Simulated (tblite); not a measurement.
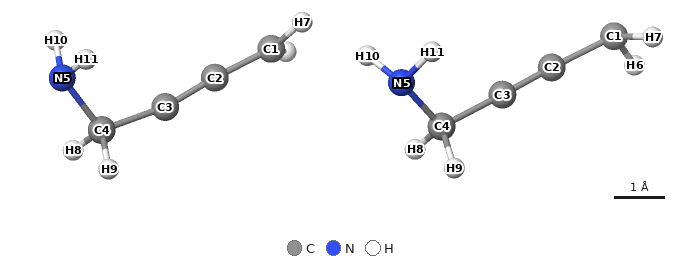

Two geometries of C4H6N (multiplicity 2), drawn at one scale. One is the start of a relaxation, the other its converged end. A ball-and-stick model, seen at a tilt.

Level of theory: GFN2-xTB geometry optimisation, gas phase (tblite). 

Which of the two is the end point?

The left one is the relaxed one. After 69 geometry steps the energy has fallen by 0.876 eV. The atom that moves furthest after the best rigid fit is H10 (0.69 Å). Largest moves by element: H 0.69 Å, C 0.28 Å, N 0.16 Å. Among the contacts that change: C1–C2 1.487 → 1.350 Å, C4–H9 1.139 → 1.097 Å, C1–H6 1.107 → 1.075 Å, N5–H10 1.044 → 1.015 Å. Bond angles that change, for instance: H6–C1–H7 105.7° → 118.4°, C2–C1–H6 109.0° → 120.9°, C2–C3–C4 178.8° → 169.7°. Groups turn about C4–N5 by about 30°.

Run time: the GFN2-xTB geometry optimisation behind this (11 atoms in its input) needed 0.19 s on one thread of Arm Neoverse V2, with a peak memory of 0.18 GiB. The host was shared, so the time is rough.
